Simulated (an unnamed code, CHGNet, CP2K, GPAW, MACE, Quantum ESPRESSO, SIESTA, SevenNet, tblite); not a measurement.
# Random rutile alloy of IrO2 and SiO2 (96 atoms) in other programs, against a plane-wave reference

How near do other programs and methods come to a plane-wave reference for random rutile alloy of IrO2 and SiO2 (96 atoms)? A plane-wave run serves as the reference.

Program: the unnamed code. Level of theory: Kohn-Sham DFT, PBE, PAW, plane waves. Results are calculated unless marked as measured.

### 1. The starting structure

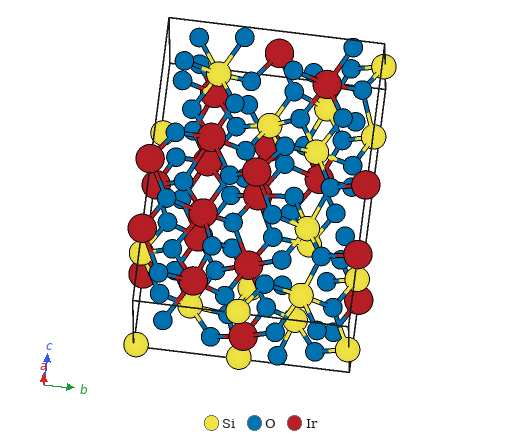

The cell as given, from a free direction (silicon yellow, oxygen blue, iridium red). Bonds to atoms that aren't drawn are left out. Some periodic images of atoms are drawn too.

The cell holds 96 atoms: 16 Si, 64 O and 16 Ir. Cell: a = 8.677 Å, b = 8.677 Å, c = 11.638 Å, α = 90.0°, β = 90.0°, γ = 90.0°. It derives from IrO2 (rutile), repeated 2×2×4. Rutile IrO2, 2 x 2 x 4 conventional cells, 16 of 32 Ir sites given to Si at random (x = 0.500), lattice by Vegard's rule (cell 4.338, 4.338, 2.909, 90, 90, 90); every coordinate displaced by a Gaussian of 0.07 Å. Then every atom was moved at random, 0.03 Å r.m.s. a Cartesian component.

### 2. Plane-wave reference

The PAW files are the set soft_2.

Input file input.yaml:

```yaml
crystal:
  lattice:
    - [8.677, 0.0, 0.0]
    - [0.0, 8.677, 0.0]
    - [0.0, 0.0, 11.638]
  atoms:
    - { symbol: Si, position: [0.01742, 0.01099, 0.00359] }
    - { symbol: Si, position: [0.24768, 0.24184, 0.12526] }
    - { symbol: O, position: [0.14278, 0.14045, 0.98668] }
    - { symbol: O, position: [0.33844, 0.35651, 0.01146] }
    [... 86 atom lines left out ...]
    - { symbol: Si, position: [0.49139, 0.50741, 0.74731] }
    - { symbol: Ir, position: [0.75238, 0.75348, 0.87366] }
    - { symbol: O, position: [0.64263, 0.64652, 0.76036] }
    - { symbol: O, position: [0.84252, 0.84793, 0.74914] }
    - { symbol: O, position: [0.61521, 0.9132, 0.89068] }
    - { symbol: O, position: [0.91195, 0.59612, 0.88276] }
kpoints:
  mp_grid: { grid: [1, 1, 1] }
hamiltonian:
  xc: pbe
scf:
  occupations: { method: fermi_dirac, width: 0.05 }
output:
  forces: true
  eigenvalues: true
  populations: true
  stress: true
```

The run is started by

```bash
$ dft run input.yaml --threads 8 --pin off --max-ram 15872MiB --backend cpu --events-out ev --progress --plain --runs-dir out
```

Numbers of over 12 decimals in the logs are rounded to 6 here.

The log of the run:

```text
[...]
Pseudopotentials: kind: paw
Pseudopotential: Si, paw, valence charge 4, recommended cutoff 420 eV (normal), Si.paw
Pseudopotential: O, paw, valence charge 6, recommended cutoff 420 eV (normal), O.paw
Pseudopotential: Ir, paw, valence charge 17, recommended cutoff 420 eV (normal), Ir.paw
[... 5 lines on functional and potentials left out ...]
Crystal: 96 atoms, lattice volume = 876.229 Å³
Basis set: ecut = 420 eV, 17215 PW (Γ), exchange–correlation on 120×120×160 points (8 copies of the dense FFT grid, shifted against one another)
Bands: 456, of which v1, the nominal top of the filled ones, is band 360 counted from 1 (359 counted from 0)
Symmetry: 1 space group operations
Space group: P1 (ITA 1), of the structure as read, at distance tolerance 9.6e-5 Å
k-points: 1
[... 7 lines on functional and potentials left out ...]
Initial density: superposition of atomic densities (neutral atoms: chi_scale 0, normalization atom), corrected by the library's trained network
Initial wavefunctions: pseudopotential atomic-orbital guess
[...]
SCF iter   1: F=—  HF=-237405.292074 eV  |F-HF|=—  |Δ(HF+E_count)|=         —  Δρ=1.55e-2  dr2=4.91e0  ethr=1.77e-3  ⟨swp⟩=6.0  Hψ=1865  notcnv=0  defer=9
preconditioner: auto → Kerker (q_TF=auto, 2.640 Å⁻¹)  [metal: Δε(μ)=0.099 eV  Ē_g=14.423 eV  σ=0.050 eV  W_gap=0.45  n_scr=268 (ndim 8)  ℏωp=30.5 eV  f_vac=0.001  D(μ)=23.61/eV (n_scr^D=148)]
[...]
SCF iter  13: F=—  HF=-237404.890734 eV  |F-HF|=—  |Δ(HF+E_count)|=   4.12e-8  Δρ=1.71e-6  dr2=1.27e-7  ethr=6.82e-11  ⟨swp⟩=2.0  Hψ=607  notcnv=0  defer=81
SCF iter  14: F=-237404.890734 eV  HF=-237404.890734 eV  |F-HF|=2.01e-8  |Δ(HF+E_count)|=   1.15e-8  Δρ=1.01e-6  dr2=2.48e-8  ethr=1.39e-11  ⟨swp⟩=11.0  Hψ=1866  notcnv=0
SCF 1 converged in 14 iterations: F = -237404.890734 eV  dr2 = 2.48e-8
[...]
SCF converged after 14 iterations
Free energy (F): -237404.890734 eV
Harris-Foulkes:  -237404.890734 eV  (|F-HF|=2.01e-8)
Internal energy: -237404.641638 eV  (E = F + TS)
E sigma→0 (E₀):  -237404.766186 eV
Entropy (-TS):   -0.249096 eV (-2.595 meV/atom)
Fermi energy:    14.066198 eV
--- Per-component energies (eV) ---
[...]
Σ components = -237404.890734   (vs F -237404.890734, Δ=0.00e0)
--- Forces (eV/Å), atoms counted from 1 ---
  atom   1  Si    -5.07424709    -4.06232063    -0.41818443
  atom   2  Si     1.58894686     0.55431911    -0.19640025
  atom   3  O      1.27094862     0.86233165     5.75067946
  atom   4  O     -2.27367729    -3.80972512     0.26651227
[...]
atom  96  O      0.93662095    -0.72324101     1.32856770
  max |Σ_I F_I| component: 6.44e-5 eV/Å
--- Stress (GPa, compression-positive) ---
       30.517016       2.570904       0.939212
        2.570903      30.837688      -1.927500
        0.939212      -1.927500      43.740471
  P = ⅓ Tr σ = 35.0317 GPa (350.317 kbar)
--- Band table (eV) ---
  k-point 0: bands = ["-80.5982", "-80.3825", "-79.9297", "-79.8492", [... 440 levels ...], "22.9312", "22.9725", "23.0252", "23.0856", "23.1464", "23.2140", "23.2235", "23.3214", "23.3837", "23.4620", "23.4791", "23.5717"]
--- Löwdin populations: 96 sites ---
  site symbol       q [e]
     0     Si      2.4359
     1     Si      2.5384
     2      O      6.6791
[...]
95      O      6.6532
  spilling = 0.007196 (of n_electrons = 720.000000)
```

The job ended after 8.9 s (8 threads of Arm Neoverse V2, shared host; peak memory 1.5 GiB).

Numbers from this run:

```yaml
free_energy: -237404.8907 eV
free_energy_per_atom: -2472.9676 eV/atom
scf_cycles: 14
pressure: 35.03 GPa
r_m_s_force_component: 3.937 eV/Å
longest_force: 17.92 eV/Å
fermi_energy: 14.07 eV
levels_partly_filled_by_over_2_per_cent: 6
spilling_of_the_projection: 0.007196
```

Neighbours are counted within 2.52 Å (O-Ir), 2.16 Å (O-Si).

Length of the force by element and coordination:

```csv
element,coordination,atoms,mean length of the force (eV/Å),spread,least,most
Ir,all,16,9.59,5.02,1.97,17.9
O,all,64,5.16,3.27,0.823,15.6
O,2,1,2.49,0,2.49,2.49
O,3,63,5.20,3.28,0.823,15.6
Si,all,16,3.03,1.91,1.19,8.54
Si,5,1,3.33,0,3.33,3.33
Si,6,15,3.01,1.98,1.19,8.54
```

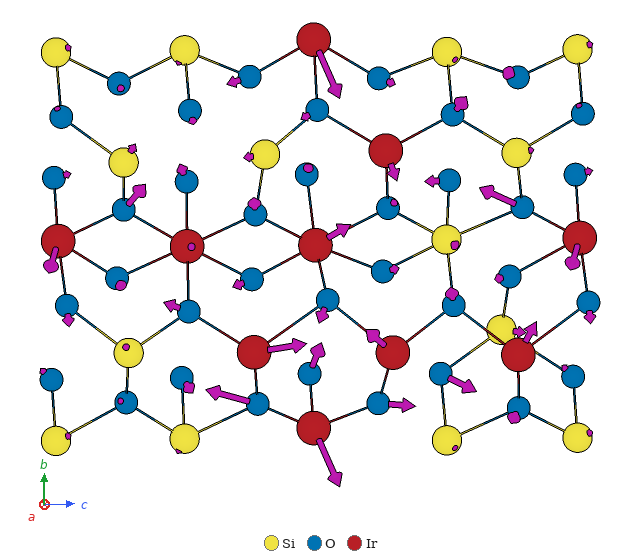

Forces as arrows; the longest in the cell is 17.9 eV/Å. Drawn is a slice 4 Å thick, seen along the normal of the bc plane.

Löwdin charges by element and coordination (they lack the spilled electrons, 0.054 e an atom on average):

```csv
element,coordination,atoms,mean charge (e),spread,least,most
Ir,all,16,1.48,0.106,1.36,1.69
O,all,64,-0.665,0.0541,-0.747,-0.500
O,2,1,-0.713,0,-0.713,-0.713
O,3,63,-0.664,0.0542,-0.747,-0.500
Si,all,16,1.51,0.0432,1.40,1.58
Si,5,1,1.53,0,1.53,1.53
Si,6,15,1.51,0.0442,1.40,1.58
```

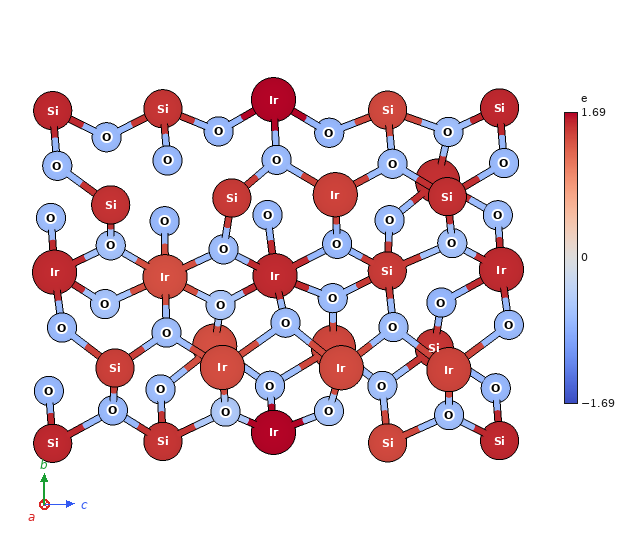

Atoms coloured by Löwdin charge. Drawn is a slice 4 Å thick, seen along the normal of the bc plane.

The levels nearest the highest filled one (over half full), pooled over k-points and spins:

```csv
level less the highest filled one (eV),occupation
-0.351,2.00
-0.224,1.98
-0.202,1.98
-0.147,1.93
-0.119,1.88
0,1.17
0.0516,0.671
0.110,0.273
0.169,0.091
0.232,0.027
0.36,0.002
0.444,0
```

### 3. Structure statistics

Density 8.62 g/cm³, 9.127 Å³ an atom.

Pair distribution functions g(r), in bins of 0.2 Å:

```csv
r (Å),total,O-O,O-Ir,O-Si,Ir-Ir,Ir-Si,Si-Si
1.50,0.09,0.00,0.14,0.27,0.00,0.00,0.00
1.70,0.95,0.00,2.04,2.24,0.00,0.00,0.00
1.90,2.58,0.00,6.08,5.54,0.00,0.00,0.00
2.10,0.51,0.00,1.02,1.27,0.00,0.00,0.00
2.30,0.29,0.65,0.00,0.00,0.00,0.00,0.00
2.50,1.06,2.38,0.00,0.00,0.00,0.00,0.00
2.70,1.70,3.75,0.00,0.00,0.00,0.39,0.37
2.90,0.90,1.56,0.00,0.00,2.00,1.92,1.64
3.10,0.71,0.92,0.41,0.58,0.85,0.70,0.81
3.30,1.25,0.29,1.76,1.44,3.00,3.67,4.38
3.50,1.12,0.11,1.50,1.64,4.76,2.71,3.41
3.70,0.76,0.67,0.96,1.03,0.00,0.30,0.00
3.90,0.92,0.39,1.74,1.64,0.00,0.00,0.00
4.10,0.56,0.47,0.68,0.75,0.32,0.23,0.32
4.30,1.46,1.42,1.55,1.53,1.03,1.77,1.04
4.50,1.35,1.18,1.69,1.72,0.68,0.61,0.67
4.70,0.93,1.77,0.31,0.33,0.00,0.00,0.00
4.90,0.78,1.57,0.15,0.19,0.11,0.06,0.00
5.10,1.03,0.97,0.98,0.89,1.86,1.55,1.65
5.30,1.40,1.22,1.09,1.01,3.48,3.54,3.40
5.50,1.06,0.91,1.21,1.24,0.83,1.05,1.19
5.70,0.77,0.37,1.28,1.27,0.25,0.33,0.25
5.90,0.43,0.28,0.56,0.58,0.47,0.63,0.23
6.10,0.70,0.99,0.40,0.43,0.73,0.48,1.17
6.30,0.96,1.07,0.99,1.03,0.48,0.28,0.28
6.50,1.18,0.75,1.86,1.88,0.00,0.10,0.13
6.70,1.60,1.77,1.61,1.48,0.97,1.23,0.79
6.90,1.41,1.58,0.90,1.05,2.12,2.59,2.40
```

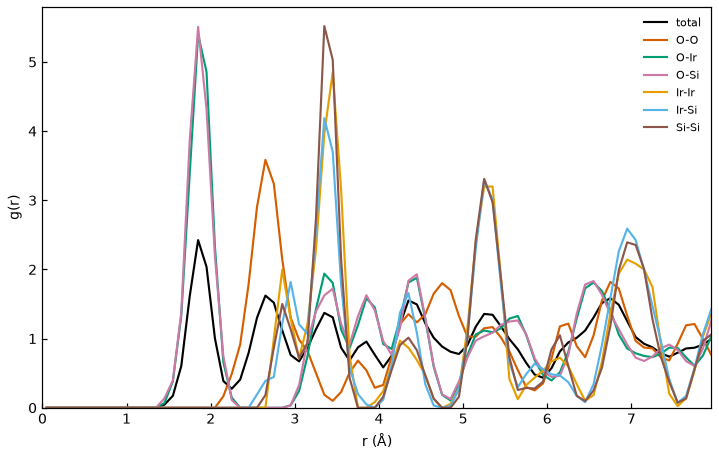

Pair distribution functions, lightly smoothed.

Bonds by pair of elements; cutoffs follow the first minimum of g(r), held within bounds set by covalent radii, and pairs that aren't listed don't count as bonded:

```csv
pair A-B,cutoff (Å),bonds,mean length (Å),spread (Å),shortest (Å),B about A,A about B
O-Ir,2.52,96,1.89,0.111,1.6,1.5,6
O-Si,2.16,95,1.88,0.117,1.56,1.48,5.94
```

How many atoms have how many bonded neighbours:

```csv
element,mean,2,3,5,6
Ir,6,0,0,0,16
O,2.98,1,63,0,0
Si,5.94,0,0,1,15
```

Oxygen atoms by the number of network formers (Si, P, Ge, B, Al, As, Ga) bound to them:

```csv
network formers bound to O,O atoms,per cent
0,8,12.5
1,27,42.2
2,19,29.7
3,10,15.6
```

Network units: each former by its oxygen neighbours and how many of them bridge to another former:

```csv
former,O neighbours,bridging O,atoms
Si,5,4,1
Si,6,2,1
Si,6,3,3
Si,6,4,4
Si,6,5,5
Si,6,6,2
```

Rings of the network by King's shortest-path rule, up to 12 atoms, one path for each pair of neighbours; H, halogens, alkali and alkaline-earth atoms are left out, and the last column divides by all other atoms, bonded or not:

```csv
ring size (atoms),rings,per network atom
4,32,0.333
6,124,1.29
8,92,0.958
10,2,0.021
```

### 4. What was run beside it

The programs:
- CHGNet: machine-learned potential, published weights.
- CP2K 2026.2: Gaussian basis with GTH pseudopotentials and a plane-wave density; labels give functional, basis (MOLOPT sets; SR short-range, UZH the newer set with its own potentials), grid cutoff/relative cutoff and solver (OT: orbital transformation; TRS4, TC2, SIGN: linear-scaling purification with its sparsity filter), or its built-in tight binding.
- GPAW 26.7.0: PAW with atomic orbitals (LCAO), plane waves or a real-space grid of spacing h.
- MACE: machine-learned potential, published weights.
- Quantum ESPRESSO 7.5: plane waves; labels (QE) give functional, pseudopotential set and cutoffs of waves/density.
- SIESTA 5.4.2: numerical atomic orbitals, whose automatically made sets are far from complete, with PseudoDojo norm-conserving potentials that we converted to its format (checked against plane waves on the same files for H, C, O, Si, Ge and Ca alone); labels give functional, basis size, energy shift and mesh cutoff.
- SevenNet: machine-learned potential, published weights.
- tblite 0.8.0: extended tight binding, driven from Python.

All use the same cell and atoms; the electronic-structure runs use the same k-mesh, and an electronic temperature of 580 K (0.05 eV) where levels are smeared.

[end of part 1 of 2]

[Also dropped from logs without a mark: logging warnings of Python, and SIESTA's first energy breakdown and zero terms.]

[Logs are printed without paths, hosts, clocks, repeated set-up lines and the standing remarks that a program may print on its own settings, such as how far it seeks lower states.]

[Hosts, paths, dates, database ids (printed as entryN), source tags and the programs' standing remarks are cut or masked in the printed files.]
